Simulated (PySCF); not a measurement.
NMR shielding calculation, with input and output: BSi₂H₅

The run: NMR shielding calculation of BSi₂H₅. Method and program: GIAO PBE0/pcSseg-2 NMR shielding, non-relativistic, gas phase (PySCF 2.14.0).

The geometry comes from this level: PBE0-D3(BJ)/def2-SVP. Figures and captions count atoms from 1; the log counts them from 0 in places.

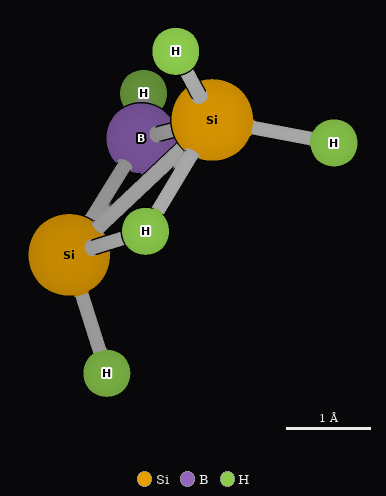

The input geometry (ball-and-stick view, seen at a tilt).

### The input
```
{"job": {"kind": "nmr", "xc": "PBE0", "basis": "pcSseg-2"}, "charge": 0, "multiplicity": 1}
Si    -0.837472    -1.225890    -0.361102
B     -0.452220    -0.227305     1.207435
Si     0.857288     0.581058    -0.009817
H     -1.988086    -0.874841    -1.257826
H     -0.766178    -0.125985     2.358228
H      0.286537    -0.337337    -1.285984
H      2.263268     0.163760    -0.291746
H      0.682814     2.017958    -0.386841
```

The first line tells a small driver script what to run in PySCF; the rest is the geometry in Å.

Machine: 1 CPU thread, shared host.

Launched with:
```bash
OMP_NUM_THREADS=1 python <driver script> task.json out
```

### The program's output
```
coarse grid: 7440 points
cycle   1  E = -606.4387787458  dE =  9.128e-02  |g| = 3.595e-01  |ddm| = 2.061e+00
cycle   2  E = -606.3688414996  dE =  6.994e-02  |g| = 5.333e-01  |ddm| = 9.105e-01
cycle   3  E = -606.4808858906  dE = -1.120e-01  |g| = 5.992e-02  |ddm| = 6.745e-01
cycle   4  E = -606.4819434495  dE = -1.058e-03  |g| = 3.060e-02  |ddm| = 1.033e-01
cycle   5  E = -606.4822837273  dE = -3.403e-04  |g| = 7.301e-03  |ddm| = 4.721e-02
cycle   6  E = -606.4823009881  dE = -1.726e-05  |g| = 1.719e-03  |ddm| = 1.022e-02
cycle   7  E = -606.4823021406  dE = -1.152e-06  |g| = 5.096e-04  |ddm| = 2.642e-03
final grid: 61920 points
cycle   8  E = -606.4929852449  dE = -3.374e-05  |g| = 2.284e-03  |ddm| = 1.789e-02
cycle   9  E = -606.4929848235  dE =  4.214e-07  |g| = 2.132e-03  |ddm| = 3.966e-03
cycle  10  E = -606.4929862341  dE = -1.411e-06  |g| = 8.016e-04  |ddm| = 3.034e-03
cycle  11  E = -606.4929864533  dE = -2.192e-07  |g| = 2.776e-04  |ddm| = 1.124e-03
cycle  12  E = -606.4929864831  dE = -2.983e-08  |g| = 4.743e-05  |ddm| = 3.818e-04
cycle  13  E = -606.4929864838  dE = -7.121e-10  |g| = 1.015e-05  |ddm| = 6.616e-05
```

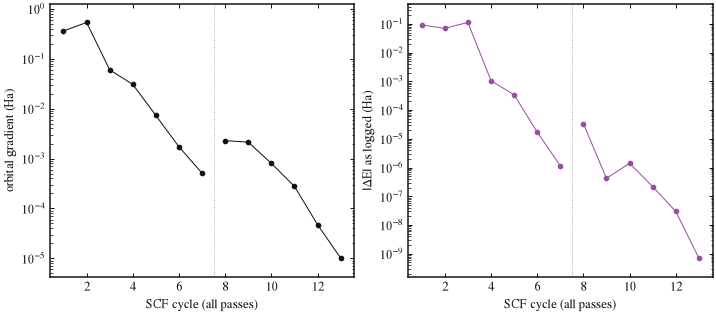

Convergence of the self-consistent field: orbital gradient and size of the energy change against the SCF cycle. The dotted line marks the change from a coarse to the final integration grid. The first 7 cycles use a coarse grid, the final grid takes over at cycle 8, and the field converges after 13 cycles in all.

```
converged SCF energy = -606.4929864838

GIAO shielding tensors (ppm)
atom      isotropic    diamagn.    paramagn.     s11        s22        s33       span
  0 Si     434.497     880.788    -446.292    301.652    411.282    590.556    288.904
  1 B        5.676     199.701    -194.025   -158.438      8.413    167.053    325.490
  2 Si     434.881     880.207    -445.326    381.644    419.243    503.756    122.112
  3 H       26.313      28.808      -2.495     22.147     23.630     33.163     11.016
  4 H       20.529      29.464      -8.936      8.594     25.951     27.040     18.446
  5 H       28.339      31.637      -3.297     24.923     28.968     31.127      6.203
  6 H       26.623      28.852      -2.229     22.589     24.675     32.604     10.015
  7 H       26.506      28.854      -2.348     22.348     24.635     32.535     10.187
```

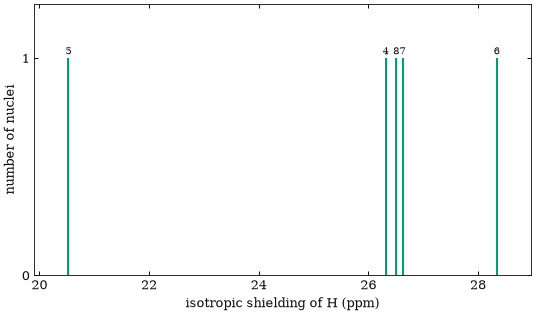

Isotropic shieldings of the hydrogen nuclei in this fixed geometry, labelled by atom number; shielding grows to the right, so chemical shift grows to the left. The least shielded is H5 (20.5 ppm), the most shielded H6 (28.3 ppm).

### Summary

| quantity | value |
| --- | --- |
| outcome | converged |
| total energy | −606.492986 hartree |
| HOMO | −6.24 eV |
| LUMO | −2.40 eV |
| dipole moment | 1.03 D |
| isotropic shielding, Si | 434.5 to 434.9 ppm |
| isotropic shielding, B | 5.7 ppm |
| isotropic shielding, H | 20.5 to 28.3 ppm |
| wall time | 15 s |
| peak memory | 0.76 GiB |

Hardware: one thread of Arm Neoverse V2. The machine was shared with other jobs.
